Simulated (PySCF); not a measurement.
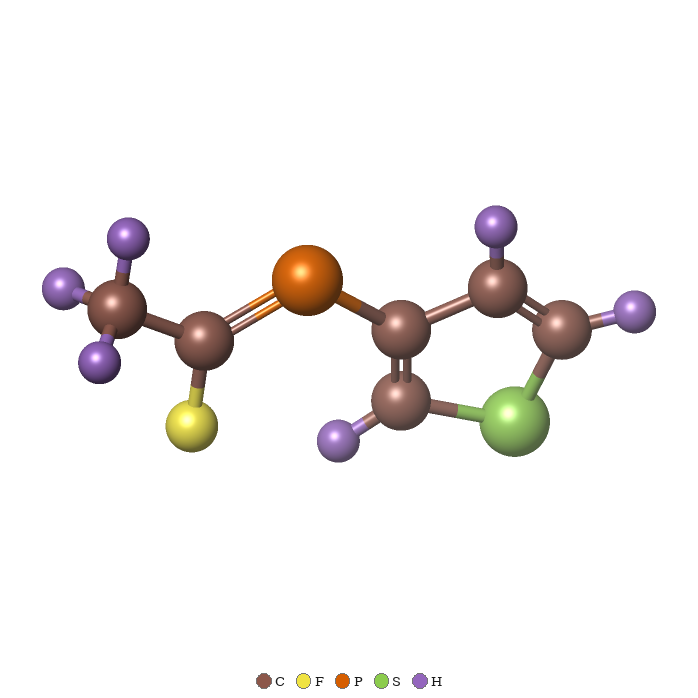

Rendered structure (ball-and-stick style).

Geometry: a frame of a GFN2-xTB molecular-dynamics simulation, not a minimum.

What does the picture show?

It has 15 atoms: 6 carbon, 6 hydrogen, 1 fluorine, 1 phosphorus and 1 sulfur (C₆H₆FPS). SMILES: `C/C(F)=P/c1ccsc1`. Independent rings (smallest set): 1 of 5 members, 1 of them aromatic. Among its groups: C–F bond. Coordination: 1 C tetrahedral; 5 C trigonal planar; 1 P bent; 1 S bent.

Timing: the PBE0/pcSseg-1 NMR shielding run behind this (15 atoms in its input) needed 79 s of wall time on one thread (processor not recorded).
